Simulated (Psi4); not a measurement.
# ICl (iodine monochloride) at MP2/def2-TZVP (core potential)

Aim: the vertical ionisation energy of ICl (iodine monochloride) at MP2/def2-TZVP (core potential), from 2 runs. 

Program for the calculation: Psi4 1.11.

3 further runs of the same task are left out: 3 set aside as unsound or not needed.

### 1 The molecule

ICl has 2 atoms, charge 0, and is taken as a singlet. SMILES: `ClI`. Geometry: relaxed at PBE0-D4/def2-TZVP.

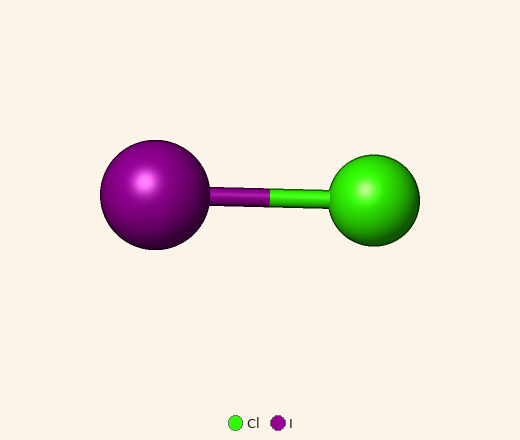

Viewed from a chosen angle; chlorine green, iodine purple.

### 2 The energy at MP2/def2-TZVP (core potential)

Input file cli.json:

```json
{
 "schema_name": "qcschema_input",
 "schema_version": 1,
 "molecule": {
  "schema_name": "qcschema_molecule",
  "schema_version": 2,
  "symbols": ["Cl", "I"],
  "geometry": [0.0, 0.0, -0.00487549, 0.0, 0.0, 4.36356659],
  "molecular_charge": 0,
  "molecular_multiplicity": 1,
  "fix_symmetry": "c1"
 },
 "driver": "energy",
 "model": {
  "method": "mp2",
  "basis": "def2-TZVP"
 },
 "keywords": {
  "puream": true,
  "e_convergence": 1e-09,
  "d_convergence": 1e-08,
  "scf_type": "pk",
  "num_frozen_docc": 9,
  "mp2_type": "conv"
 }
}
```

Launch:

```sh
$ psi4 --qcschema cli.json -n 1 --memory 2200MB
```

stdout:

```text
[...]
    !!!  WARNING: ECP capability is in beta. Please check occupations closely.  !!!
[...]
  Running in c1 symmetry.
[...]
  Nuclear repulsion =   97.288688327990840
[...]
  Multiplicity = 1
[...]
  Nalpha       = 21
  Nbeta        = 21
[...]
    Number of basis functions: 87
[...]
   @RHF iter   1:  -756.09957607364379   -2.91421e+00   5.35899e-03 ADIIS/DIIS
[...]
   @RHF iter  11:  -756.16562294582320   -9.43601e-12   5.10424e-09 DIIS
[...]
    Orbital Energies [Eh]
    ---------------------
    Doubly Occupied:
       1A   -104.861428     2A    -10.587958     3A     -8.054657
       4A     -8.052790     5A     -8.052790     6A     -7.785066
       7A     -5.643181     8A     -5.627749     9A     -5.627749
      10A     -2.339604    11A     -2.332691    12A     -2.332691
      13A     -2.315670    14A     -2.315670    15A     -1.119251
      16A     -0.888836    17A     -0.531806    18A     -0.511018
      19A     -0.511018    20A     -0.386105    21A     -0.386105
[...]
  @RHF Final Energy:  -756.16562294582320
   => Energetics <=
    Nuclear Repulsion Energy =             97.2886883279908403
    One-Electron Energy =               -1346.3809554045606092
    Two-Electron Energy =                 492.9266441307464106
    Total Energy =                       -756.1656229458233156
[...]
 Multipole Moments:
 ------------------------------------------------------------------------------------
     Multipole            Electronic (a.u.)      Nuclear  (a.u.)        Total (a.u.)
 ------------------------------------------------------------------------------------
 L = 1.  Multiply by 2.5417464519 to convert [e a0] to [Debye]
 Dipole X            :          0.0000001            0.0000000            0.0000001
 Dipole Y            :          0.0000001            0.0000000            0.0000001
 Dipole Z            :         35.1484382          -34.6282318            0.5202063
 Magnitude           :                                                    0.5202063
[...]
	SCS-MP2 Total Energy (a.u.)        :  -756.78263653037368
	SOS-MP2 Total Energy (a.u.)        :  -756.70674029799795
	SCSN-MP2 Total Energy (a.u.)       :  -756.56635505276756
[...]
	SOS-PI-MP2 Total Energy (a.u.)     :  -756.79692652336041
[...]
	MP2 Total Energy (a.u.)            :  -756.84424276976301
[...]
```

The result, in JSON:

```text
{
 "driver": "energy",
 "model": {
  "method": "mp2",
  "basis": "def2-TZVP"
 },
 "success": true,
 "return_result": -756.844242769763,
 "properties": {
  "calcinfo_nbasis": 87,
  "calcinfo_nmo": 87,
  "calcinfo_nalpha": 21,
  "calcinfo_nbeta": 21,
  "calcinfo_natom": 2,
  "nuclear_repulsion_energy": 97.28868832799084,
  "return_energy": -756.844242769763,
  "scf_one_electron_energy": -1346.3809554045606,
  "scf_two_electron_energy": 492.9266441307464,
  "scf_dipole_moment": [7.946865238014568e-08, 1.478023151220412e-07, 0.5202063297652018],
  "scf_total_energy": -756.1656229458232,
  "scf_iterations": 11,
  "mp2_same_spin_correlation_energy": -0.2276886971275121,
  "mp2_opposite_spin_correlation_energy": -0.4509311268123066,
  "mp2_singles_energy": 0.0,
  "mp2_doubles_energy": -0.6786198239398187,
  "mp2_correlation_energy": -0.6786198239398118,
  "mp2_total_energy": -756.844242769763
 }
}
```

It took 6.3 s on 1 thread of Intel Xeon Platinum 8259CL at 2.50GHz (Skylake/Cascade Lake), shared host; peak memory 0.43 GiB.

### 3 The doublet cation, same level

Input file calc.in:

```
memory 2200 mb

molecule {
  1 2
  Cl     0.000000     0.000000    -0.002580
  I      0.000000     0.000000     2.309100
  symmetry c1
}

set globals {
  basis def2-TZVP
  reference uhf
  puream true
  e_convergence 1e-09
  d_convergence 1e-08
  scf_type pk
  num_frozen_docc 9
  mp2_type conv
  maxiter 100
}

energy('mp2')
print_variables()
```

Launch:

```sh
$ psi4 -n 1 calc.in calc.out
```

calc.out:

```text
[...]
    !!!  WARNING: ECP capability is in beta. Please check occupations closely.  !!!
[...]
  Running in c1 symmetry.
[...]
  Nuclear repulsion =   97.288688112000813
[...]
  Multiplicity = 2
[...]
  Nalpha       = 21
  Nbeta        = 20
[...]
    Number of basis functions: 87
[...]
   @UHF iter   1:  -755.76524217938584   -2.57955e+00   4.21742e-03 DIIS/ADIIS
[...]
   @UHF iter  17:  -755.81267354075385   -4.66116e-12   6.13020e-09 DIIS
[...]
   @S^2 Observed:                7.664606020E-01
[...]
    Orbital Energies [Eh]
    ---------------------
    Alpha Occupied:
       1A   -105.121175     2A    -10.844913     3A     -8.311947
       4A     -8.309193     5A     -8.308621     6A     -8.103665
       7A     -5.961506     8A     -5.953085     9A     -5.938172
      10A     -2.656535    11A     -2.655518    12A     -2.639442
      13A     -2.636968    14A     -2.632651    15A     -1.374766
      16A     -1.198263    17A     -0.789969    18A     -0.784743
      19A     -0.759084    20A     -0.695038    21A     -0.657613
    Alpha Virtual:
      22A     -0.247008    23A      0.034752    24A      0.034827
      25A      0.053263    26A      0.058565    27A      0.061912
[...]
  @UHF Final Energy:  -755.81267354075385
   => Energetics <=
    Nuclear Repulsion Energy =             97.2886881120008127
    One-Electron Energy =               -1334.4977394545794596
    Two-Electron Energy =                 481.3963778018248263
    Total Energy =                       -755.8126735407538490
  UHF NO Occupations:
  HONO-2 :   19  A 1.9970653
  HONO-1 :   20  A 1.9966323
[...]
 Multipole Moments:
 ------------------------------------------------------------------------------------
     Multipole            Electronic (a.u.)      Nuclear  (a.u.)        Total (a.u.)
 ------------------------------------------------------------------------------------
 L = 1.  Multiply by 2.5417464519 to convert [e a0] to [Debye]
 Dipole X            :          0.0000000            0.0000000            0.0000000
 Dipole Y            :          0.0000000            0.0000000            0.0000000
 Dipole Z            :         35.0107726          -34.6282319            0.3825407
 Magnitude           :                                                    0.3825407
[...]
	SCS-MP2 Total Energy (a.u.)        :  -756.40438584929757
	SOS-MP2 Total Energy (a.u.)        :  -756.33134953256308
	SCSN-MP2 Total Energy (a.u.)       :  -756.19830529311173
[...]
	SOS-PI-MP2 Total Energy (a.u.)     :  -756.41779553119795
[...]
	MP2 Total Energy (a.u.)            :  -756.46401248413156
[...]
```

It took 7.8 s on 1 thread of Intel Xeon Platinum 8259CL at 2.50GHz (Skylake/Cascade Lake), shared host; peak memory 0.44 GiB.

### 4 Summary of results

Level: MP2/def2-TZVP (core potential), 9 core orbitals frozen.

```
                                                                  quantity          value
                                                 singlet ICl: total energy  -756.84424 Eh
                          singlet ICl: HOMO energy (Hartree–Fock orbitals)      -10.51 eV
                          singlet ICl: LUMO energy (Hartree–Fock orbitals)        0.11 eV
                        singlet ICl: HOMO–LUMO gap (Hartree–Fock orbitals)       10.62 eV
                  singlet ICl: correlation energy (9 core orbitals frozen)     -678.6 mEh
                                              doublet cation: total energy  -756.46401 Eh
doublet cation: HOMO energy (Hartree–Fock orbitals) (highest over α and β)      -17.53 eV
 doublet cation: LUMO energy (Hartree–Fock orbitals) (lowest over α and β)       -8.69 eV
               doublet cation: correlation energy (9 core orbitals frozen)     -651.3 mEh
                         doublet cation: ⟨S²⟩ of the reference determinant          0.766
                        vertical ionisation energy (to the doublet cation)      10.347 eV
```

In words: Removing an electron at fixed nuclei costs 10.35 eV (998 kJ/mol).
